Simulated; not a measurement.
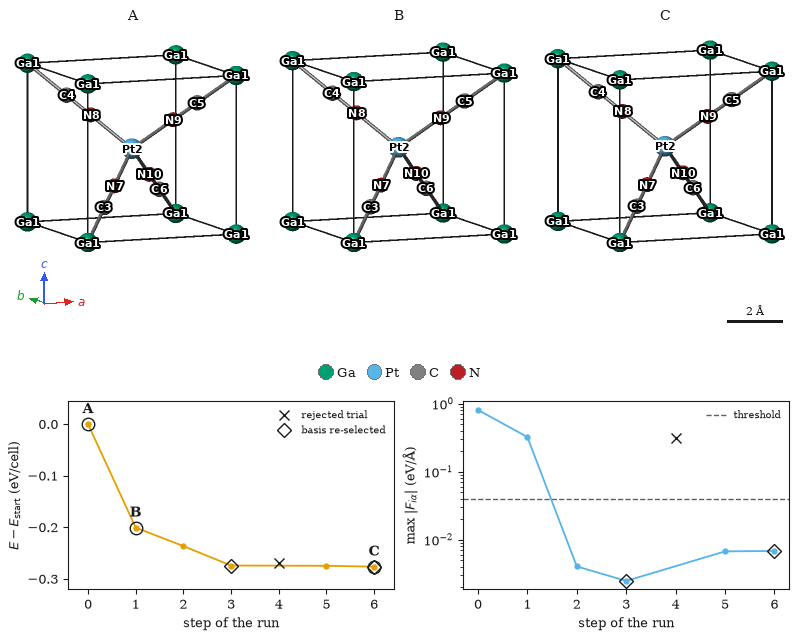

Frames of a relaxation of a crystal of GaPtC4N4 (a generated structure, set up in P-43m) (coarse preliminary run), marked on the history of the run. Style: ball-and-stick. Shown: the cell of the calculation, slightly off an axis.

Level of theory: DFT PBE, scalar-relativistic, plane waves, PAW. Set-up: plane-wave cutoff 420 eV; k-point mesh 4 × 4 × 4; occupations gaussian; smearing width 0.1 eV; collinear spin; cell and atoms relaxed; force threshold 0.04 eV/Å; at most 70 steps.

What happens along the run?

Answer. The largest moves relative to the cell, 0.018 Å, are those of C3, C4, C5 and C6. C4 goes along [1 −1 −1]. Largest moves by element: C 0.018 Å, N 0.016 Å. Pt and Ga stay in place. Cell: a = b = c 5.858 → 6.007 Å (+2.5 %). Volume +7.8 %. Some distances before and after: Pt2–N10 2.007 → 2.074 Å, Ga1–C3 1.896 → 1.962 Å, C3–N7 1.170 → 1.166 Å. The space group stays P-43m (No. 215). The energy falls by 0.276 eV per cell of the calculation in 3 accepted moves (6 points after the start). The largest force component goes from 0.81 to 0.0068 eV/Å. The pressure goes from 4.00 to 0.30 GPa. The line search rejected the trial step at point 4 of the run, counted from 0. The SCF was repeated twice at an unchanged geometry on a basis and grid sized afresh for the cell, which shifted the energy by 37.7 meV per cell of the calculation at most. Energy changes below include the shifts from bases selected anew. From step 0 to 1: volume +4.4 %, energy −0.201 eV per cell of the calculation. From step 1 to 6: volume +3.2 %, energy −75.6 meV per cell of the calculation.

```tsv
step	E − E(0), meV/atom	largest force component, eV/Å	pressure, GPa	volume, Å³/atom	note
0	0.00	0.8098	4.00	20.106	
1	-20.05	0.3237	1.58	20.993	
2	-23.63	0.0040	0.25	21.600	
3	-27.40	0.0025	0.50	21.600	same geometry, new basis
4	-26.88	0.3115	-0.39	21.753	rejected
5	-27.45	0.0067	0.30	21.674	
6	-27.62	0.0068	0.30	21.674	same geometry, new basis
```

Run time: the PBE cell relaxation behind this (10 atoms in its input) took 2.1 min of wall time on one thread of Arm Neoverse V2, with a peak memory of 0.52 GiB. The command was `dft run input.yaml --threads 1 --pin off --max-ram 2560MiB --backend cpu --events-out ev --progress --plain --runs-dir out`. The host was shared with other jobs. The program was a development build.
